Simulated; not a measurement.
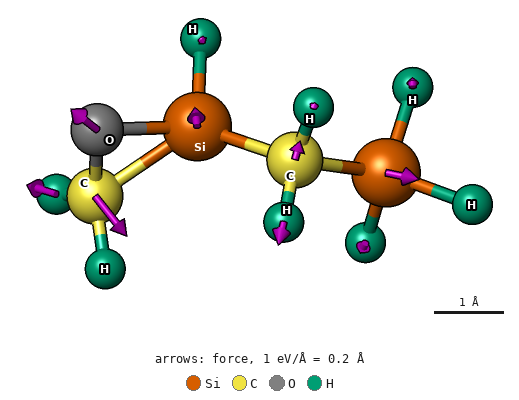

Starting geometry of C₂H₈OSi₂ (coarse preliminary run) with the computed forces as purple arrows. Style: ball-and-stick. Shown from a free direction.

The start comes from a force field.

All numbers below come from RKS PBE-D4/def2-SVP.

Input file:
```yaml
crystal:
  periodic: [false, false, false]
  atoms:
    - {symbol: Si, position_ang: [-1.005900, 1.262500, 1.148900]}
    - {symbol: C, position_ang: [-0.128100, 0.981900, -0.421800]}
    - {symbol: Si, position_ang: [0.859900, -0.482400, -0.104100]}
    - {symbol: C, position_ang: [0.622500, -2.049500, -0.979700]}
    - {symbol: O, position_ang: [1.550700, -1.168200, -1.462800]}
    - {symbol: H, position_ang: [-0.135900, 1.620000, 2.263400]}
    - {symbol: H, position_ang: [-1.920300, 2.480400, 0.959000]}
    - {symbol: H, position_ang: [-1.861800, 0.158900, 1.494100]}
    - {symbol: H, position_ang: [-0.814500, 0.835700, -1.209000]}
    - {symbol: H, position_ang: [0.492800, 1.850900, -0.665600]}
    - {symbol: H, position_ang: [1.900600, -0.465700, 1.008900]}
    - {symbol: H, position_ang: [-0.359900, -2.115200, -1.510200]}
    - {symbol: H, position_ang: [0.820600, -2.944100, -0.506100]}
basis:
  gaussian: {orbitals: def2-SVP}
hamiltonian: {xc: pbe, dispersion: d4}
relax: {f_tol: 0.03, max_steps: 200}
```

Run as
```bash
dft run in.yaml --threads 4 --pin off --events-out ev --progress --plain --max-ram 10444MiB
```

Is this structure relaxed? If not, where do the atoms go?

Answer. It isn't relaxed: the largest force vector, on C4, is 3.87 eV/Å. The final displacements have little in common with the starting forces (cosine between the two patterns 0.12). After 14 accepted moves (15 points after the start) the energy has fallen by 80.8 kJ/mol. The largest force component goes from 3.7 to 0.018 eV/Å. The line search rejected the trial step at point 4 of the run, counted from 0. The forces were under the threshold at step 6 (counted from 0), but the run went on from there. H11 moves most after the best rigid fit: 0.58 Å. Largest moves by element: H 0.58 Å, O 0.36 Å, Si 0.29 Å, C 0.25 Å. Some distances before and after: Si1–Si3 2.845 → 3.162 Å, C4–O5 1.368 → 1.480 Å, Si1–C2 1.821 → 1.899 Å, C4–H13 1.031 → 1.109 Å. Bond angles that change, for instance: O5–C4–H13 126.2° → 113.7°, Si1–C2–Si3 103.8° → 114.0°, Si3–C4–H12 113.3° → 121.4°. Among other motions, torsion angles change about C2–Si3 by about 25°.

Cost: the run behind this (13 atoms in its input) took 23 s of wall time on 4 threads of Arm Neoverse V1. The host was shared with other jobs. The program was a development build.
